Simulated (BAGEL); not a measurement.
**Si2H5Cl (SMILES [SiH3][SiH2]Cl) at B3LYP/6-31G(d) (density fitting with qzvpp-jkfit, spherical functions)**

Aim: the energy change on altering one bond length of Si2H5Cl at B3LYP/6-31G* (density fitting with qzvpp-jkfit, spherical functions), from 2 runs. 

Program for the calculation: BAGEL 1.2.2.

## Step 1: The structure to begin with

Si2H5Cl has 8 atoms, charge 0, and is taken as a singlet. SMILES: `[SiH3][SiH2]Cl`. Geometry: relaxed at PBE0-D4/def2-TZVP.

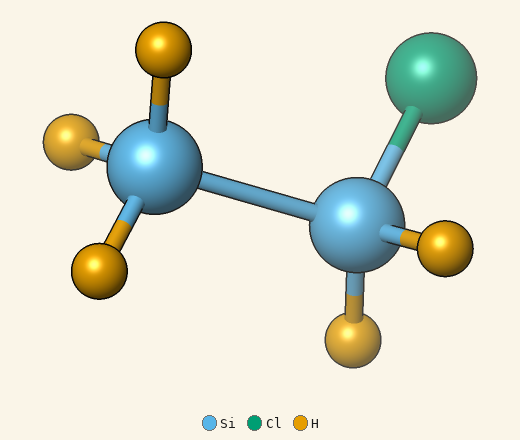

The structure, seen from a chosen angle (silicon blue, chlorine teal, hydrogen amber).

## Step 2: A single-point energy at B3LYP/6-31G(d) (density fitting with qzvpp-jkfit, spherical functions)

calc.json

```json
{ "bagel" : [

{
  "title" : "molecule",
  "basis" : "6-31gs.json",
  "df_basis" : "qzvpp-jkfit",
  "angstrom" : true,
  "geometry" : [
    { "atom" : "Si", "xyz" : [   -0.706500,    0.881800,   -0.390300 ] },
    { "atom" : "Si", "xyz" : [    0.573400,   -0.938800,    0.325900 ] },
    { "atom" : "Cl", "xyz" : [    2.431600,   -0.252900,    0.908000 ] },
    { "atom" : "H", "xyz" : [   -2.053000,    0.410100,   -0.813000 ] },
    { "atom" : "H", "xyz" : [   -0.034300,    1.540700,   -1.540000 ] },
    { "atom" : "H", "xyz" : [   -0.854500,    1.855700,    0.722100 ] },
    { "atom" : "H", "xyz" : [   -0.041800,   -1.622800,    1.491400 ] },
    { "atom" : "H", "xyz" : [    0.777200,   -1.930900,   -0.759900 ] }
  ]
},
{
  "title" : "ks",
  "xc_func" : "b3lyp"
},
{
  "title" : "print",
  "file" : "orbitals.molden",
  "orbitals" : true
}

]}
```

The basis set 6-31G* is read from a file made from the Basis Set Exchange's data (not shown).

Command:

```console
$ BAGEL_NUM_THREADS=1 BAGEL calc.json > calc.out
```

The log of the run:

```text
* using 1 threads per process

  ===============================================================
  ===============================================================

  *** Geometry ***

  { "atom" : "Si", "xyz" : [     -1.335092,      1.666360,     -0.737560 ] },
  { "atom" : "Si", "xyz" : [      1.083569,     -1.774075,      0.615862 ] },
  { "atom" : "Cl", "xyz" : [      4.595058,     -0.477912,      1.715871 ] },
  { "atom" : "H", "xyz" : [     -3.879608,      0.774977,     -1.536347 ] },
  { "atom" : "H", "xyz" : [     -0.064818,      2.911501,     -2.910178 ] },
  { "atom" : "H", "xyz" : [     -1.614771,      3.506765,      1.364571 ] },
  { "atom" : "H", "xyz" : [     -0.078991,     -3.066648,      2.818338 ] },
  { "atom" : "H", "xyz" : [      1.468695,     -3.648872,     -1.436003 ] },

  Number of auxiliary basis functions:      474

  Since a DF basis is specified, we compute 2- and 3-index integrals:
    o Being stored without compression. Storage requirement is 0.016 GB

  Number of basis functions:       64
  Number of electrons      :       50

    * METHOD: MOLECULE                             0.35

  *** Kohn-Sham DFT ***

    * Removing 13235 points whose weight is below 1.00e-10
    * Grid points: 106013

  === Nuclear Repulsion ===
   191.5082617889

       - DIIS with orbital gradients will be used.

  === KS iteration (b3lyp / 6-31gs.json) ===
      0       -998.81129331          0.14104745           0.44
      1       -929.48456952          0.19134729           0.42
      2       -869.79853185          0.10374103           0.42
      3       -989.29951366          0.09636186           0.42
      4      -1024.15760647          0.10178175           0.42
      5      -1019.25094815          0.11865639           0.42
      6      -1018.87336648          0.12673601           0.42
      7      -1026.65066698          0.11323320           0.42
      8       -909.36097504          0.13451343           0.41
      9      -1038.53552320          0.05764531           0.42
     10      -1038.13804842          0.07677293           0.42
     11      -1042.08774029          0.01301274           0.42
     12      -1042.19095189          0.00731776           0.42
     13      -1042.22153999          0.00145291           0.42
     14      -1042.22247002          0.00040564           0.42
     15      -1042.22253025          0.00007153           0.42
     16      -1042.22253229          0.00001473           0.42
     17      -1042.22253241          0.00000443           0.42
     18      -1042.22253242          0.00000073           0.42
     19      -1042.22253242          0.00000036           0.42
     20      -1042.22253242          0.00000006           0.42
     21      -1042.22253242          0.00000001           0.42
     22      -1042.22253242          0.00000000           0.43
    * SCF iteration converged.

    * Permanent dipole moment:
           (    0.645508,     0.126246,     0.217157) a.u.

    * METHOD: KS                                  10.33

    * METHOD: PRINT                                0.02

  ===============================================================
```

It took 11 s on 1 thread of Arm Neoverse N1, shared host; peak memory 0.36 GiB.

## Step 3: The distorted shape, same level

input.json

```json
{ "bagel" : [

{
  "title" : "molecule",
  "basis" : "6-31gs.json",
  "df_basis" : "qzvpp-jkfit",
  "angstrom" : true,
  "geometry" : [
    { "atom" : "Si", "xyz" : [      -0.614201,       0.984421,      -0.565162 ] },
    { "atom" : "Si", "xyz" : [       0.665699,      -0.836179,       0.151038 ] },
    { "atom" : "Cl", "xyz" : [       2.523899,      -0.150279,       0.733138 ] },
    { "atom" : "H", "xyz" : [      -1.960701,       0.512721,      -0.987862 ] },
    { "atom" : "H", "xyz" : [       0.057999,       1.643321,      -1.714862 ] },
    { "atom" : "H", "xyz" : [      -0.762201,       1.958321,       0.547238 ] },
    { "atom" : "H", "xyz" : [      -0.041800,      -1.622800,       1.491400 ] },
    { "atom" : "H", "xyz" : [       0.869499,      -1.828279,      -0.934762 ] }
  ]
},

{ "title" : "ks", "xc_func" : "b3lyp" },

{ "title" : "print", "file" : "orbitals.molden", "orbitals" : true }

]}
```

The basis set 6-31G* is read from a file made from the Basis Set Exchange's data (not shown).

Command:

```console
$ BAGEL_NUM_THREADS=1 BAGEL input.json > input.out
```

The log of the run:

```text
* using 1 threads per process

  ===============================================================
  ===============================================================

  *** Geometry ***

  { "atom" : "Si", "xyz" : [     -1.160672,      1.860286,     -1.068001 ] },
  { "atom" : "Si", "xyz" : [      1.257989,     -1.580149,      0.285420 ] },
  { "atom" : "Cl", "xyz" : [      4.769478,     -0.283986,      1.385430 ] },
  { "atom" : "H", "xyz" : [     -3.705188,      0.968902,     -1.866789 ] },
  { "atom" : "H", "xyz" : [      0.109602,      3.105427,     -3.240620 ] },
  { "atom" : "H", "xyz" : [     -1.440351,      3.700690,      1.034130 ] },
  { "atom" : "H", "xyz" : [     -0.078991,     -3.066648,      2.818338 ] },
  { "atom" : "H", "xyz" : [      1.643115,     -3.454947,     -1.766444 ] },

  Number of auxiliary basis functions:      474

  Since a DF basis is specified, we compute 2- and 3-index integrals:
    o Being stored without compression. Storage requirement is 0.016 GB

  Number of basis functions:       64
  Number of electrons      :       50

    * METHOD: MOLECULE                             0.35

  *** Kohn-Sham DFT ***

    * Removing 13071 points whose weight is below 1.00e-10
    * Grid points: 106177

  === Nuclear Repulsion ===
   190.5423871114

       - DIIS with orbital gradients will be used.

  === KS iteration (b3lyp / 6-31gs.json) ===
      0       -998.70080387          0.13764525           0.43
      1       -921.24884848          0.47537835           0.41
      2       -869.29705447          0.09745002           0.41
      3       -807.21992943          0.09853256           0.42
      4      -1032.59499534          0.08393820           0.42
      5      -1040.77698927          0.03797155           0.41
      6      -1041.60748344          0.03327184           0.41
      7      -1042.10147352          0.01244000           0.41
      8      -1042.20727733          0.00259644           0.42
      9      -1042.21016310          0.00103590           0.42
     10      -1042.21063912          0.00010913           0.41
     11      -1042.21064662          0.00003320           0.41
     12      -1042.21064738          0.00000628           0.41
     13      -1042.21064740          0.00000110           0.42
     14      -1042.21064740          0.00000061           0.41
     15      -1042.21064741          0.00000007           0.41
     16      -1042.21064741          0.00000003           0.41
     17      -1042.21064741          0.00000001           0.41
    * SCF iteration converged.

    * Permanent dipole moment:
           (    0.584692,     0.037259,     0.328090) a.u.

    * METHOD: KS                                   8.11

    * METHOD: PRINT                                0.02

  ===============================================================
```

Run time: 8.7 s. Hardware: 1 thread of Arm Neoverse N1, shared host; peak memory 0.36 GiB.

## Step 4: Outcome

Level: B3LYP/6-31G* (density fitting with qzvpp-jkfit, spherical functions).

| quantity | value |
| --- | --- |
| first shape: total energy | -1042.22253 Eh |
| first shape: dipole moment | 1.76 D |
| first shape: HOMO energy | -7.94 eV |
| first shape: LUMO energy | -0.59 eV |
| first shape: HOMO–LUMO gap | 7.36 eV |
| distorted shape: total energy | -1042.21065 Eh |
| distorted shape: dipole moment | 1.71 D |
| distorted shape: HOMO energy | -7.96 eV |
| distorted shape: LUMO energy | -0.62 eV |
| distorted shape: HOMO–LUMO gap | 7.35 eV |
| energy change with the Si2–H7 bond stretched from 1.485 to 1.708 Å | 0.323 eV |

**Reading.** With the Si2–H7 bond stretched from 1.485 to 1.708 Å the energy rises by 0.32 eV (7.5 kcal/mol). The first shape isn't relaxed at this level, so the change isn't measured from a minimum.
